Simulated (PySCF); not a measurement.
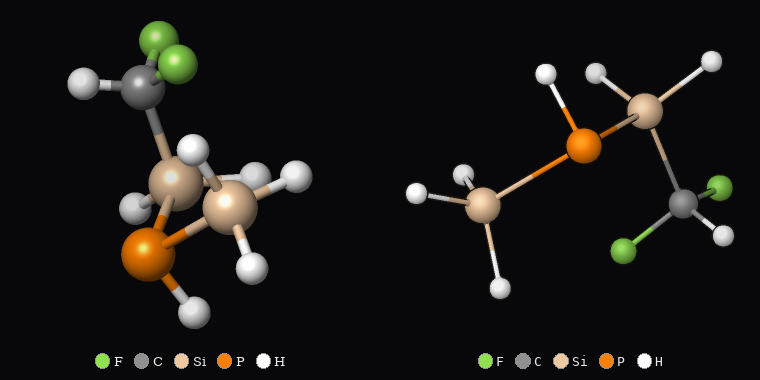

Both panels show the same species.

Computed geometry: PBE0-D3(BJ)/def2-SVP optimisation. No frequency run is at hand to confirm it as a minimum.

Describe the molecule.

The molecule is CH7F2PSi2. Its SMILES string is `FC(F)[SiH2]P[SiH3]`. It has no ring. Among its groups: C–F bond, Si–H bond. The point group is C1. Coordination: 1 C tetrahedral; 2 Si tetrahedral; 1 P trigonal pyramidal.

Time and hardware: the PBE0-D3(BJ)/def2-SVP geometry optimisation behind this (13 atoms in its input) needed 70 s on one thread of Arm Neoverse V2, with a peak memory of 0.6 GiB. The host was shared, so the time is rough.
